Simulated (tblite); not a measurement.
**Molecular dynamics, with input and output: C5H11As (part 1 of 2)**

C5H11As, SMILES C=CC[C@H](C)[AsH2], computed with GFN2-xTB Langevin dynamics, gas phase (tblite 0.8.0).

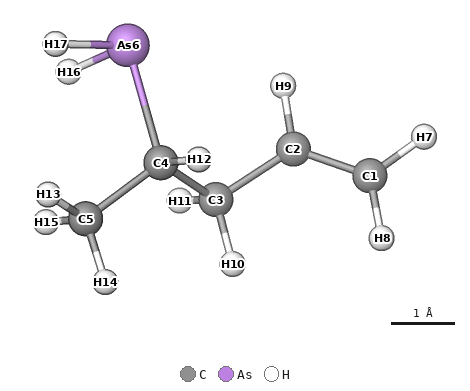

Fig. 1: The input geometry (ball-and-stick view, seen at a tilt; atoms are numbered from 1 in the order of the input).

### The input
```
{"job": {"kind": "md", "xc": "GFN2-xTB", "basis": "xTB", "temperature": 300, "steps": 2000, "every": 50}, "charge": 0, "multiplicity": 1}
C      2.819694    -0.368763     0.460891
C      1.790606     0.189248    -0.147313
C      0.503768    -0.505714    -0.451333
C     -0.660754     0.092971     0.349275
C     -1.939345    -0.696247     0.100831
As    -0.870421     2.038191    -0.074435
H      3.724777     0.174638     0.671941
H      2.802590    -1.402743     0.766702
H      1.833221     1.233698    -0.448720
H      0.596548    -1.571761    -0.224000
H      0.280600    -0.405386    -1.520638
H     -0.404923     0.027570     1.415558
H     -2.756599    -0.305911     0.708061
H     -1.802857    -1.749189     0.351079
H     -2.231107    -0.631342    -0.948298
H     -1.411675     1.781183    -1.455987
H     -2.281124     2.111587     0.436478
```

The first line tells a small driver script what to run in tblite; the rest is the geometry in Å.

Hardware: 1 CPU thread, shared host.

Launch command:
```bash
OMP_NUM_THREADS=1 python <driver script> task.json out
```

### What the program printed
```
t/fs     T/K      E/eV
    0.0   259.0   -507.11353
   25.0   188.0   -506.58040
   50.0   351.6   -506.50757
   75.0   480.0   -506.54621
  100.0   356.9   -506.18696
  125.0   331.6   -506.08638
  150.0   380.0   -506.46119
  175.0   289.1   -506.17992
  200.0   378.6   -506.47432
  225.0   403.1   -506.42124
  250.0   369.5   -506.14937
  275.0   462.9   -506.48645
  300.0   354.5   -506.26849
  325.0   406.7   -506.26000
  350.0   414.7   -506.42697
  375.0   375.6   -506.35041
  400.0   347.0   -506.41463
  425.0   343.6   -506.55999
  450.0   258.7   -506.46844
  475.0   321.8   -506.29980
  500.0   311.7   -506.23030
  525.0   391.9   -506.36653
  550.0   444.8   -506.14659
  575.0   495.7   -506.07659
  600.0   546.7   -506.03213
  625.0   547.2   -506.11516
  650.0   532.2   -506.10956
  675.0   477.6   -506.02927
  700.0   323.4   -506.07779
  725.0   339.6   -506.10766
  750.0   513.2   -506.49514
  775.0   432.0   -506.42636
  800.0   362.2   -506.47441
  825.0   385.4   -506.61067
  850.0   285.5   -506.28934
  875.0   287.1   -506.25286
  900.0   264.3   -506.29430
  925.0   427.7   -506.43910
  950.0   307.6   -505.94222
  975.0   224.7   -506.16729
 1000.0   355.5   -506.43172
```

### Trajectory as extended XYZ (Å, eV, eV/Å), 28 of the 41 frames kept, from step=0 to step=40
```
17
Properties=species:S:1:pos:R:3:forces:R:3 step=0 time_fs=0.0 energy=-507.11353 temperature=259.0
C     2.8197   -0.3688    0.4609    0.0002   0.0019  -0.0065
C     1.7906    0.1892   -0.1473   -0.0011  -0.0001   0.0016
C     0.5038   -0.5057   -0.4513   -0.0008  -0.0013   0.0022
C    -0.6608    0.0930    0.3493    0.0021  -0.0065  -0.0015
C    -1.9393   -0.6962    0.1008    0.0000   0.0026   0.0001
As   -0.8704    2.0382   -0.0744    0.0001  -0.0028  -0.0057
H     3.7248    0.1746    0.6719    0.0040   0.0012   0.0009
H     2.8026   -1.4027    0.7667    0.0010  -0.0013   0.0033
H     1.8332    1.2337   -0.4487    0.0018  -0.0011  -0.0006
H     0.5965   -1.5718   -0.2240   -0.0017   0.0018   0.0014
H     0.2806   -0.4054   -1.5206    0.0013  -0.0013   0.0036
H    -0.4049    0.0276    1.4156   -0.0029  -0.0052  -0.0020
H    -2.7566   -0.3059    0.7081   -0.0032   0.0026  -0.0025
H    -1.8029   -1.7492    0.3511    0.0022   0.0067  -0.0020
H    -2.2311   -0.6313   -0.9483    0.0039   0.0029   0.0051
H    -1.4117    1.7812   -1.4560   -0.0021   0.0036  -0.0053
H    -2.2811    2.1116    0.4365   -0.0048  -0.0034   0.0079
17
Properties=species:S:1:pos:R:3:forces:R:3 step=1 time_fs=25.0 energy=-506.58040 temperature=188.0
C     2.7872   -0.3268    0.5274   -1.1316  -1.2320   0.9184
C     1.8345    0.2303   -0.1935   -1.0786  -0.0599   0.1563
C     0.4551   -0.4143   -0.4381    1.2621  -0.5708  -2.0770
C    -0.7441    0.1191    0.3296    0.2107  -0.6148   0.2052
C    -1.9849   -0.6929    0.0195   -0.1828  -0.0606   0.6207
As   -0.8406    2.0004   -0.0612    0.0215   1.3834  -0.2746
H     3.7071    0.1353    0.7002    1.1309   0.5889   0.0273
H     2.6495   -1.2629    1.1333   -0.0285   0.8706  -0.9742
H     2.0000    1.2173   -0.6710   -0.1502  -0.6805   0.2175
H     0.5395   -1.5200   -0.3991    0.0594   0.3853   0.6923
H     0.3102   -0.2840   -1.5482   -0.2801   0.3015   0.5771
H    -0.5080   -0.0999    1.3601    0.1063   0.4947   0.7624
H    -2.9398   -0.3374    0.4815    0.9938  -0.3158   0.0354
H    -1.7371   -1.7233    0.2629   -0.5409  -0.1901   0.3315
H    -2.1349   -0.6733   -1.0191   -0.3874   0.0788  -1.6121
H    -1.5577    1.9046   -1.4389    0.0552  -0.1448   0.6332
H    -2.1169    2.3355    0.6848   -0.0597  -0.2339  -0.2393
17
Properties=species:S:1:pos:R:3:forces:R:3 step=3 time_fs=75.0 energy=-506.54621 temperature=480.0
C     2.7941   -0.3369    0.4064   -0.7955   0.4660  -0.3819
C     1.7420    0.1654   -0.2131   -0.8143   0.5725  -0.3443
C     0.4552   -0.5335   -0.6654    2.1943   1.0092  -1.1134
C    -0.6779    0.0714    0.1119   -0.4852  -0.8143  -0.5480
C    -1.9634   -0.7136   -0.2833    0.7026   2.0318  -1.2789
As   -0.8482    2.0441    0.1127   -0.1932   0.0493  -0.8791
H     3.4681    0.3639    0.8441    0.6589  -0.1634   0.0314
H     2.9387   -1.3838    0.4772    0.2188  -0.5619   0.3306
H     1.6985    1.2680   -0.3079   -0.1229  -0.4369   0.0030
H     0.5644   -1.5547   -0.4150   -0.0012  -1.2943   0.3761
H     0.3645   -0.5282   -1.7819   -0.1809   0.5180   0.7093
H    -0.3648   -0.0996    1.1314   -0.4131  -0.5289   0.7994
H    -2.7022   -0.4544    0.4123   -1.2397   0.0389   1.1097
H    -1.8169   -1.7728   -0.3239    0.0899  -0.3662  -0.1565
H    -2.3351   -0.2767   -1.2713    0.5903  -0.9013   0.9201
H    -0.7054    2.1851   -1.4101    0.0272   0.0319   0.3061
H    -2.3097    1.8852   -0.1318   -0.2361   0.3494   0.1166
17
Properties=species:S:1:pos:R:3:forces:R:3 step=4 time_fs=100.0 energy=-506.18696 temperature=356.9
C     2.9133   -0.3736    0.2425   -3.4879  -2.8732  -0.5056
C     1.7349    0.1262   -0.1569    1.5600   1.0085  -0.5855
C     0.5384   -0.5315   -0.7672   -0.3517   2.6881   1.0717
C    -0.7330   -0.0324    0.1134    2.0350   0.2427  -1.7000
C    -1.9900   -0.6572   -0.4052   -1.4556   0.2934   0.4776
As   -0.8724    2.0552    0.1759    0.3477  -0.4414   0.8316
H     3.6049    0.2233    0.7076    1.5568   0.7509   0.5738
H     2.8977   -1.5106    0.3253    0.7275   1.5534   0.0369
H     1.7512    1.2203   -0.3017   -0.3790  -0.1647   0.3489
H     0.7293   -1.5677   -0.7939   -0.4783  -1.2224  -0.0098
H     0.4712   -0.0858   -1.7734   -0.3265  -0.4595   0.1246
H    -0.4668   -0.3063    1.1460   -0.4674  -0.0816  -0.1885
H    -2.7542   -0.3987    0.3895    0.1896  -0.2293  -1.1093
H    -1.9029   -1.7565   -0.3749   -0.1362   0.4266  -0.5046
H    -2.3305   -0.2438   -1.4349    0.6494  -0.8454   1.7064
H    -0.4771    2.4810   -1.1820    0.1457  -0.2750  -0.5162
H    -2.2930    2.2857   -0.2376   -0.1291  -0.3708  -0.0520
17
Properties=species:S:1:pos:R:3:forces:R:3 step=6 time_fs=150.0 energy=-506.46119 temperature=380.0
C     2.9717   -0.5594    0.0407    2.4838   0.2021   0.1042
C     1.8991    0.1365   -0.1479   -1.8349   2.1676   0.1829
C     0.5395   -0.4410   -0.5196    1.9473  -0.4109   0.4484
C    -0.7314    0.0986    0.1378    0.8239  -0.8048  -0.5385
C    -1.8825   -0.5220   -0.6193   -0.6019  -1.7054   0.8359
As   -0.9319    2.0333    0.2052    1.8869   1.2462  -0.2161
H     4.0101   -0.1388    0.1581   -1.4102  -0.3280   0.0654
H     2.9328   -1.6100   -0.0235    0.1023  -1.0236  -0.0238
H     1.9070    1.2383   -0.0664    0.0790  -0.3561  -0.1365
H     0.6794   -1.4876   -0.1939   -0.5991  -0.0128  -0.5854
H     0.5906   -0.3739   -1.6068   -0.6960  -0.0805  -0.1528
H    -0.5781   -0.2588    1.1650   -0.7763   0.1067   0.1521
H    -2.8187   -0.2443   -0.1413   -0.2652   0.0264   0.0019
H    -1.8773   -1.6771   -0.6304    0.2324   1.6203  -0.1195
H    -1.8867   -0.1344   -1.6226   -0.0130  -0.0855  -0.4389
H    -0.9874    2.3468   -1.3041    0.1679  -0.3023   0.3077
H    -2.3454    2.1708    0.1782   -1.5268  -0.2594   0.1131
17
Properties=species:S:1:pos:R:3:forces:R:3 step=7 time_fs=175.0 energy=-506.17992 temperature=289.1
C     3.0018   -0.6304   -0.0142   -4.6708  -0.2205  -0.6597
C     1.8842    0.1304   -0.0708    0.6246  -0.3242   0.1454
C     0.5633   -0.5254   -0.5097    1.1659   3.4535  -0.3993
C    -0.7215    0.0443    0.1495    1.1772  -0.0922  -1.0844
C    -1.8086   -0.6515   -0.6304    0.6195   0.1494  -1.9233
As   -0.9421    2.1087    0.1990   -1.5122  -1.6980  -0.3118
H     3.9061   -0.4031    0.3432    2.9167   1.2405   0.8847
H     2.8390   -1.6899   -0.1959    0.2182   0.1069  -0.0739
H     1.8472    1.2523    0.1039    0.2048  -1.4243  -0.1407
H     0.7119   -1.5563   -0.4465   -0.3267  -1.5769   0.3381
H     0.5150   -0.2585   -1.5888   -0.2089  -0.2024   0.2866
H    -0.7275   -0.2159    1.1933   -0.1374  -0.3682   0.5360
H    -2.7677   -0.4170   -0.3151   -1.8367   0.6760   0.6847
H    -1.7377   -1.7156   -0.6022    0.3409  -0.8849   0.3603
H    -1.7612   -0.4342   -1.7484    0.0752   0.1918   1.2449
H    -1.4101    2.1265   -1.2439    0.2517   0.1714   0.0824
H    -2.4918    1.6899    0.5176    1.0980   0.8021   0.0300
17
Properties=species:S:1:pos:R:3:forces:R:3 step=9 time_fs=225.0 energy=-506.42124 temperature=403.1
C     3.0054   -0.6954   -0.0026    1.9867   1.4159   0.6508
C     1.9285    0.0514   -0.0569   -0.6163   0.6899  -0.5247
C     0.6185   -0.2518   -0.7374    1.6488  -2.4751  -0.2839
C    -0.5836    0.1077    0.0482   -1.8419   0.1196   1.0165
C    -1.8585   -0.6590   -0.4049   -0.6525  -0.7207   0.6749
As   -0.9799    2.0684    0.1963    0.4404   0.0549   0.1456
H     3.9787   -0.1592    0.2969   -1.4811  -1.1714  -0.0891
H     3.1054   -1.7243   -0.2294   -0.1209  -0.4994  -0.4028
H     2.0050    1.0621    0.3129   -0.0323   0.4157  -0.0043
H     0.7300   -1.3886   -0.9589   -0.7619   1.3931   0.2335
H     0.6018    0.2377   -1.7114    0.0536   0.1318  -0.1128
H    -0.4390   -0.0571    1.1461    0.1219  -0.6136  -0.5959
H    -2.8202   -0.3001    0.1547    1.7390  -0.7467  -0.7150
H    -1.7134   -1.7839   -0.2706   -0.2852   1.3719   0.1870
H    -2.0868   -0.5578   -1.4709    0.2833   0.3569   0.1376
H    -1.7490    2.1957   -1.0667   -0.3272  -0.0639  -0.1734
H    -2.1725    1.6761    1.0185   -0.1544   0.3411  -0.1442
17
Properties=species:S:1:pos:R:3:forces:R:3 step=10 time_fs=250.0 energy=-506.14937 temperature=369.5
C     2.9560   -0.6652    0.0113   -2.3107  -1.9414  -2.7796
C     1.9815    0.1789   -0.1423   -2.9911   0.8238  -0.2339
C     0.6334   -0.0736   -0.9221    1.1655  -1.2184   0.6935
C    -0.5928    0.0606    0.1354    1.2460  -0.0799  -0.4013
C    -1.8990   -0.6259   -0.2474    0.8778  -1.3146  -0.1584
As   -0.9676    2.0074    0.1997    0.0244   0.8353  -0.2731
H     3.7289   -0.7099    0.6285    2.9736   0.7829   2.4121
H     2.9192   -1.5938   -0.5769   -0.1530   0.2456   0.0407
H     1.8680    1.1043    0.4197    0.4214   0.0426   0.0695
H     0.7504   -1.0934   -1.4496   -0.6114   1.1432   1.0754
H     0.5816    0.6386   -1.7574   -0.3384   0.1390   0.3817
H    -0.2065   -0.2274    1.1614   -0.3999  -0.1165  -1.0748
H    -2.6514   -0.3908    0.5009   -0.0113  -0.4212   0.1229
H    -1.8047   -1.7344   -0.4635   -0.0721   1.0230   0.7187
H    -2.2335   -0.2084   -1.1704   -0.3032   0.3720  -0.7636
H    -1.6900    1.9724   -1.1354    0.2066   0.1568   0.1078
H    -2.3564    2.1386    0.8329    0.2759  -0.4722   0.0624
17
Properties=species:S:1:pos:R:3:forces:R:3 step=12 time_fs=300.0 energy=-506.26849 temperature=354.5
C     2.8741   -0.6160   -0.2589    1.2009   2.3995   0.9442
C     1.8955    0.3165   -0.3590    1.9592  -1.0168   1.3220
C     0.6014   -0.0336   -0.9555   -0.0511   0.1529  -0.7221
C    -0.5554    0.0334    0.0492   -0.4573  -0.2944  -0.0847
C    -1.6835   -0.9696   -0.3285    0.4259  -0.1862   0.5077
As   -0.9963    2.0442    0.3236    0.6636  -0.5440  -0.0781
H     3.8838   -0.3689    0.2855   -2.0195  -0.4043  -1.0422
H     2.8992   -1.5531   -0.7743   -0.3043  -0.1500  -0.0190
H     1.9684    1.2607    0.1988    0.0601  -0.3118  -0.3373
H     0.7572   -1.0477   -1.2396   -0.3354  -1.1890  -0.3905
H     0.4927    0.4899   -1.9201   -0.5464   0.3800   0.4024
H    -0.1433   -0.4330    0.9753   -0.1016   0.7991  -0.2088
H    -2.1128   -1.3296    0.6321   -0.5098   0.6192  -0.8186
H    -1.2248   -1.8785   -0.7255    0.1945   0.0531  -0.1488
H    -2.3962   -0.6537   -1.1032    0.0807   0.2185   0.7002
H    -1.3557    2.2406   -1.1391   -0.2521  -0.0930   0.3127
H    -2.4221    2.0930    0.8214   -0.0073  -0.4328  -0.3390
17
Properties=species:S:1:pos:R:3:forces:R:3 step=13 time_fs=325.0 energy=-506.26000 temperature=406.7
C     3.0271   -0.4732   -0.4033   -0.7441  -0.5658  -0.4948
C     1.9258    0.2860   -0.4523    0.8760  -0.9615  -0.6864
C     0.5988   -0.1413   -1.0197    0.7781  -0.1308  -0.4505
C    -0.5153   -0.0192    0.0119   -1.6600  -0.8589   0.2169
C    -1.7051   -1.0029   -0.4260    1.8661  -1.2561   1.1458
As   -1.0264    2.0603    0.4090    0.5859  -1.6754  -0.5898
H     4.0488   -0.1387   -0.2730   -0.4239   0.2399   0.4540
H     2.9731   -1.5670   -0.6106   -0.1102   0.9869   0.0579
H     1.9362    1.3341   -0.2710    0.3568   0.7370   0.3645
H     0.7512   -1.1775   -1.4548   -0.5863   0.9569   0.5440
H     0.4164    0.5797   -1.8738   -0.0655  -0.8092   0.6254
H    -0.2246   -0.4428    1.0074    0.2339   0.5600  -0.6154
H    -2.4695   -1.2398    0.3390    0.4028   0.8029  -0.2592
H    -1.2271   -2.0558   -0.5960   -0.5656   1.7456   0.0743
H    -2.1471   -0.7000   -1.3356   -0.4898   0.3376  -0.7812
H    -1.5465    2.3963   -0.9997   -0.0098  -0.3080   0.3903
H    -2.3290    1.5422    0.8657   -0.4444   0.1988   0.0044
17
Properties=species:S:1:pos:R:3:forces:R:3 step=15 time_fs=375.0 energy=-506.35041 temperature=375.6
C     3.0242   -0.2521   -0.6672    1.4740   3.4233   0.4655
C     1.9261    0.4921   -0.6036   -0.5767  -0.5324  -0.0675
C     0.5972   -0.1839   -0.9276    1.6631   0.8664  -0.9407
C    -0.4659   -0.0383    0.0612   -2.4247   1.6987   0.1686
C    -1.7385   -0.6430   -0.4681   -0.5657   0.9456  -1.9206
As   -1.0195    1.9176    0.4663    1.5445   0.2479  -1.2064
H     4.0215    0.2959   -0.6079   -1.2025  -0.9724   0.1900
H     3.0761   -1.2829   -0.7654   -0.1227  -1.3037  -0.4022
H     1.8863    1.5798   -0.3508    0.1976  -0.9743  -0.4326
H     0.8461   -1.2334   -1.1026   -0.3261  -0.0302  -0.2353
H     0.2033    0.3039   -1.8584    0.4760  -0.5047   0.3244
H    -0.3441   -0.5112    0.9813    1.0083  -0.6806   1.7323
H    -2.5904   -0.2705    0.0727   -0.4699  -0.3026   0.3491
H    -1.7181   -1.6995   -0.4866   -0.0239  -1.1420   0.0553
H    -1.8909   -0.2950   -1.5322    0.0467  -0.3666   0.7961
H    -1.6362    2.1060   -0.9609    0.3874   0.0095   0.5469
H    -2.3453    1.6107    0.8995   -1.0855  -0.3820   0.5769
17
Properties=species:S:1:pos:R:3:forces:R:3 step=16 time_fs=400.0 energy=-506.41463 temperature=347.0
C     3.0748   -0.1149   -0.6977   -2.2835  -0.9090  -0.8057
C     1.8589    0.4760   -0.6617    0.4781  -0.2206   0.7970
C     0.5021   -0.2117   -0.9279    1.3289   1.5045   0.5075
C    -0.6487    0.0222    0.0589   -0.5428  -1.4632   0.3044
C    -1.8912   -0.7445   -0.5673    0.2002   2.5109  -0.3820
As   -0.9426    1.9113    0.5016   -0.9109  -0.1327   0.3298
H     3.9977    0.3894   -0.5683    0.3065   0.3741   0.1738
H     3.1671   -1.2011   -1.0177   -0.1981   1.4510   0.5497
H     1.7365    1.5562   -0.3710    0.3247  -0.9402  -0.3082
H     0.6638   -1.2526   -0.9173    0.3086  -1.2901  -0.5651
H     0.2536    0.1840   -1.9107   -0.4324  -0.2602  -0.2353
H    -0.4029   -0.5088    1.0077    0.0468   0.2595  -0.3317
H    -2.8395   -0.7138    0.0398    1.3027  -0.4613  -0.3319
H    -1.5515   -1.6930   -0.9508   -0.4102  -0.4183   0.4190
H    -2.1178   -0.1174   -1.4670   -0.1510  -0.5421   0.3653
H    -1.2998    2.1928   -0.9369   -0.3581   0.1551   0.1382
H    -2.4562    1.6120    1.0187    0.9904   0.3825  -0.6248
17
Properties=species:S:1:pos:R:3:forces:R:3 step=18 time_fs=450.0 energy=-506.46844 temperature=258.7
C     2.9525    0.0918   -0.5506    0.6400   3.3886   0.8618
C     1.7097    0.5503   -0.5412    0.7003  -0.2554   0.1043
C     0.5474   -0.2985   -0.9070   -0.0341  -0.3025   0.6715
C    -0.7037   -0.0915   -0.0234    0.2605  -0.5391   0.6471
C    -2.0086   -0.6129   -0.6237    0.8231   0.2745  -0.3972
As   -0.8700    1.8668    0.4740   -0.4443  -0.3308  -0.2415
H     3.7872    0.8365   -0.3254   -1.0373  -1.2104  -0.3575
H     3.2447   -0.8759   -0.7456    0.3466  -1.6630  -0.2775
H     1.5083    1.6102   -0.3807    0.0897  -0.1695   0.0403
H     0.9069   -1.3348   -0.9763   -0.4119  -0.0054   0.2706
H     0.3495    0.0058   -1.9100   -0.7477   0.2255  -0.9559
H    -0.6853   -0.7696    0.9287    0.7549   1.3466  -1.0890
H    -2.6730   -0.4458    0.1857   -1.2138  -0.4061   0.3763
H    -1.8201   -1.6417   -0.8429   -0.4084  -0.8542  -0.0006
H    -2.4206   -0.1739   -1.5292    0.3751   0.4716  -0.0261
H    -1.3538    2.2399   -0.9209    0.3053   0.0048   0.1205
H    -2.3362    1.7245    0.7826    0.0020   0.0250   0.2530
17
Properties=species:S:1:pos:R:3:forces:R:3 step=19 time_fs=475.0 energy=-506.29980 temperature=321.8
C     2.9660    0.1991   -0.4613    0.7111  -0.8253  -0.4717
C     1.7131    0.5928   -0.5657   -1.0224  -0.4561   0.6125
C     0.4297   -0.1975   -0.9265    2.4529  -0.4597   0.9959
C    -0.7062   -0.0676    0.1249    0.0733  -1.3723  -0.5616
C    -1.9904   -0.5257   -0.5959    0.7814  -0.2504   0.8478
As   -0.8592    1.7888    0.4378   -0.3310   2.7124   1.1579
H     3.7824    0.9138   -0.2934   -0.5642  -0.4402   0.1578
H     3.3105   -0.8500   -0.6479   -0.4893   1.0651   0.0266
H     1.4428    1.5819   -0.2246    0.2877   0.5502  -0.3031
H     0.8039   -1.2244   -1.0860   -0.6313   0.0114   0.0577
H     0.1719    0.2161   -1.8955   -0.5798   0.0235  -0.0982
H    -0.4959   -0.6035    1.1292   -0.1391   0.4707  -1.6089
H    -2.8649   -0.3771    0.0512    0.1544  -0.3575  -0.3115
H    -1.8685   -1.5432   -0.9695   -0.4187  -0.0346   0.1870
H    -2.0199    0.1501   -1.4276   -0.6310   0.1435  -0.6495
H    -1.1365    2.3203   -0.9458    0.2631  -0.3158  -0.2243
H    -2.3624    2.0228    0.6132    0.0829  -0.4650   0.1857
```

The tblite run behind this (17 atoms in its input) took 36 s of wall time on one thread (processor not recorded).
